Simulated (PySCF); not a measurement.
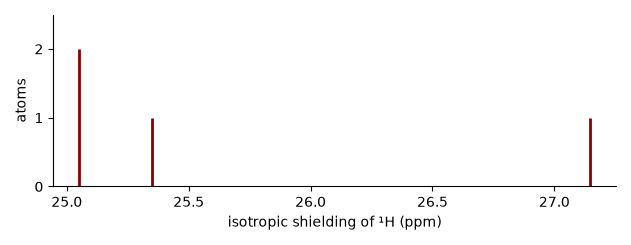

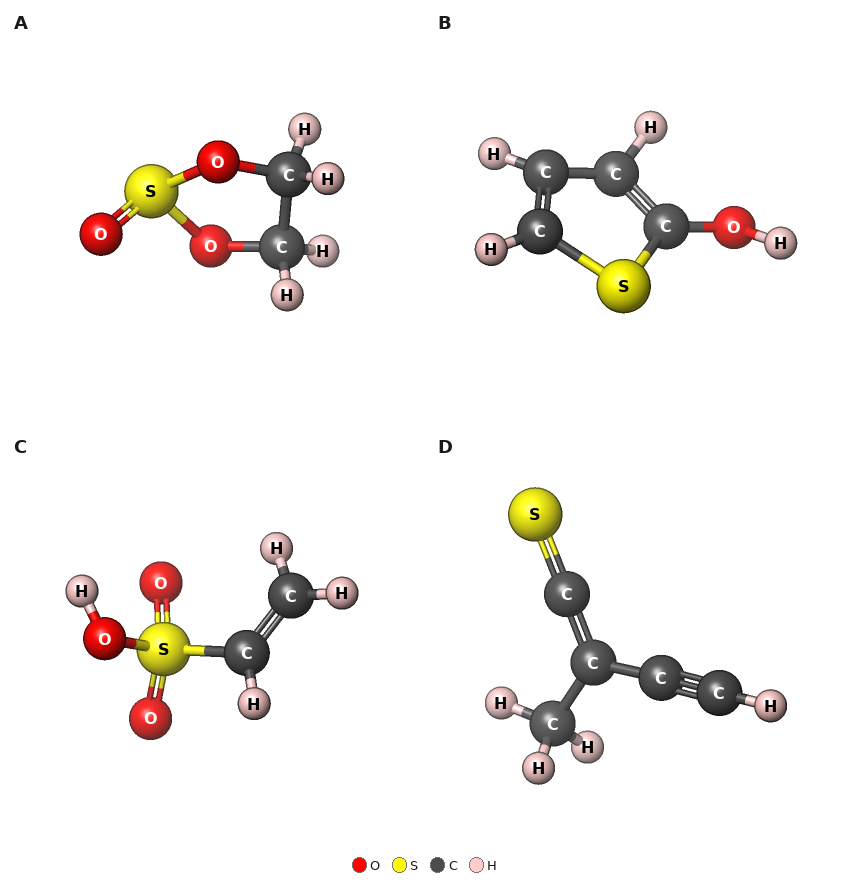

The sticks are computed shieldings of one of the molecules, for one fixed geometry (GFN2-xTB) with near-equal lines merged to their mean. Low shielding means a high chemical shift. Method: GIAO PBE0/pcSseg-1 NMR shielding, non-relativistic, gas phase (PySCF 2.14.0).

Which molecule gives this pattern?

C, `C=CS(=O)(=O)O`. Its 4 H atoms give lines at 25.05 (2 atoms), 25.35, 27.15 ppm.

Timing: 4 timed runs behind this (PBE0/pcSseg-1 NMR shielding; inputs of 10 atoms) took 10 to 11 s of wall time each, on one thread (processor not recorded).
